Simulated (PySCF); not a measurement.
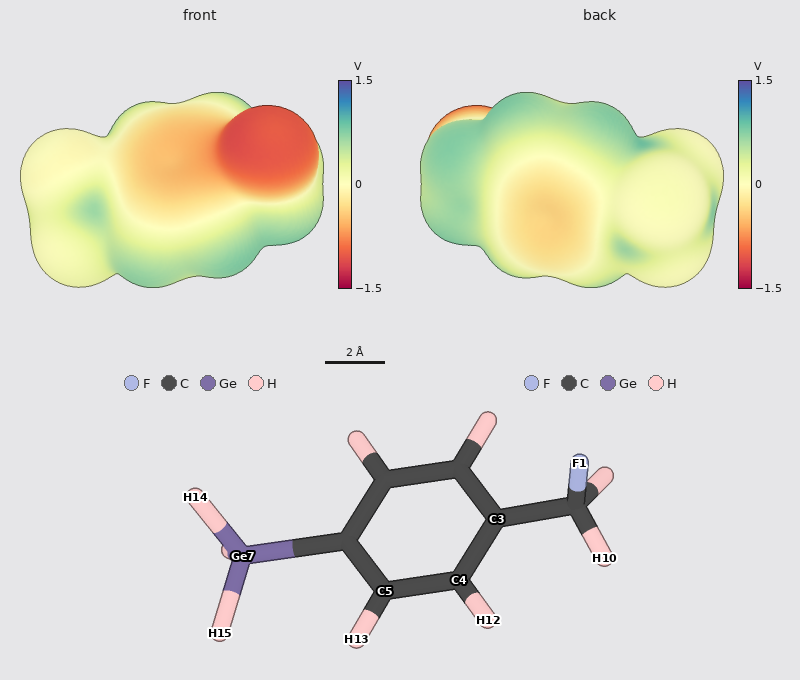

*C$_{7}$H$_{9}$FGe (SMILES FCc1cc[c]([GeH3])cc1). The electrostatic potential painted on the density surface at 0.001 e/bohr³, seen from the front and from behind; red is negative and blue positive. The bare structure is drawn below in the same view.*

Geometry: PBE0-D3(BJ)/def2-SVP.

All numbers below come from CAM-B3LYP/def2-SVPD, SCF density, gas phase in PySCF.

Input

```
{"job": {"kind": "uv", "xc": "CAM-B3LYP", "basis": "def2-SVPD", "ip": true}, "charge": 0, "multiplicity": 1}
F     -3.087067     1.337407    -0.902621
C     -2.667240     0.239697    -0.185051
C     -1.169840     0.185025    -0.122627
C     -0.438482    -0.484962    -1.106379
C      0.954710    -0.487166    -1.079922
C      1.652747     0.185485    -0.069476
Ge     3.600907     0.198402    -0.043404
C      0.916035     0.856223     0.916463
C     -0.475397     0.856642     0.888503
H     -3.067814    -0.665034    -0.672068
H     -3.094682     0.308365     0.829279
H     -0.966626    -1.014394    -1.904510
H      1.501803    -1.024243    -1.859898
H      4.133588     1.608988    -0.359796
H      4.117857    -0.790376    -1.103357
H      4.114917    -0.214178     1.348547
H      1.430669     1.387135     1.722826
H     -1.034162     1.386746     1.665071
```

Run with:

```sh
OMP_NUM_THREADS=1 python probes_run.py task.json out
```

Describe the electrostatic potential map.

Answer. The most negative region (about −1.1 V) lies over F1, the most positive (about +0.8 V) over the Ge and H atoms.

What dipole moment does the calculation give?

Answer. Its dipole moment is 1.70 D.

The TDDFT CAM-B3LYP/def2-SVPD run behind this (18 atoms in its input) took 9.1 min of wall time on one thread of Arm Neoverse N1, with a peak memory of 1.4 GiB. The host was shared, so the time is rough.
